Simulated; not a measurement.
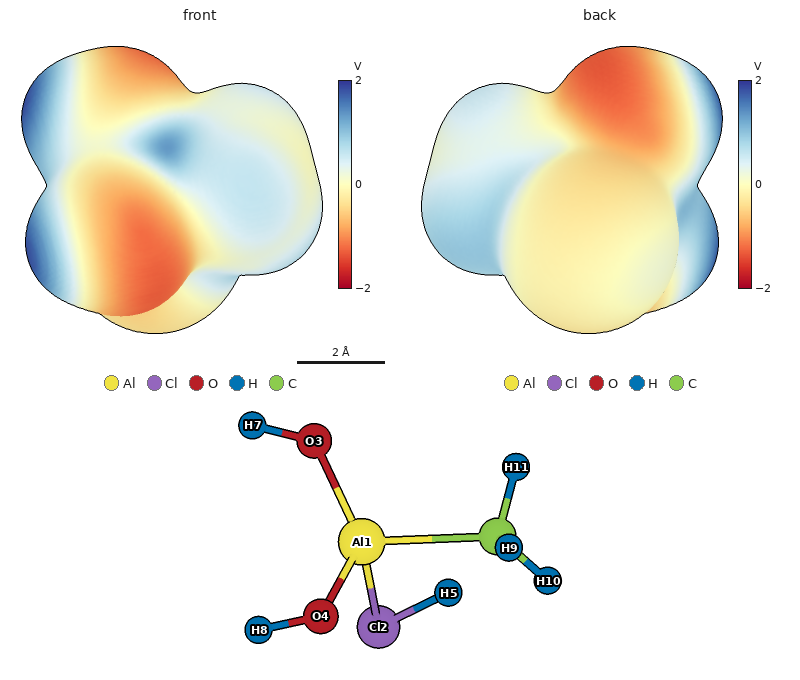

The picture shows: CH6AlClO2. The molecular electrostatic potential painted on the density surface at 0.001 e/bohr³, seen from the front and from behind; the colour scale runs from red (negative) to blue (positive). The bare structure is drawn below in the same view.

A transition-state structure; geometry: PBE0-D4/def2-TZVP.

The calculation used RKS PBE0-D4/def2-TZVPP.

The calculation's input:

```
crystal:
  periodic: [false, false, false]
  atoms:
    - {symbol: Al, position_ang: [-0.551651, 0.034974, 0.200515]}
    - {symbol: Cl, position_ang: [0.079024, 2.204101, -0.797424]}
    - {symbol: O, position_ang: [-0.737732, 0.300870, 1.864551]}
    - {symbol: O, position_ang: [-1.717438, -0.637611, -0.830040]}
    - {symbol: H, position_ang: [0.866228, 1.013198, -0.706335]}
    - {symbol: C, position_ang: [1.318622, -0.528544, -0.272249]}
    - {symbol: H, position_ang: [-1.576383, 0.369768, 2.314177]}
    - {symbol: H, position_ang: [-2.657383, -0.481747, -0.788425]}
    - {symbol: H, position_ang: [1.089528, -1.546818, -0.612584]}
    - {symbol: H, position_ang: [2.008861, -0.151709, -1.036580]}
    - {symbol: H, position_ang: [1.878222, -0.576683, 0.664295]}
basis:
  gaussian: {orbitals: def2-TZVPP}
hamiltonian: {xc: pbe0, dispersion: d4}
output: {orbitals: {seedname: orbitals}}
```

Command:

```sh
dft run in.yaml --threads 8 --pin off --events-out ev --progress --plain --max-ram 19148MiB
```

Describe the electrostatic potential map.

Answer. The most negative region (about −1.3 V) lies over O3 and O4, the most positive (about +1.8 V) over H7 and H8.

The PBE0-D4/def2-TZVPP run behind this (11 atoms in its input) took 1.2 s on 8 threads of Intel Xeon 6975P-C. The host was shared, and the program was a development build.
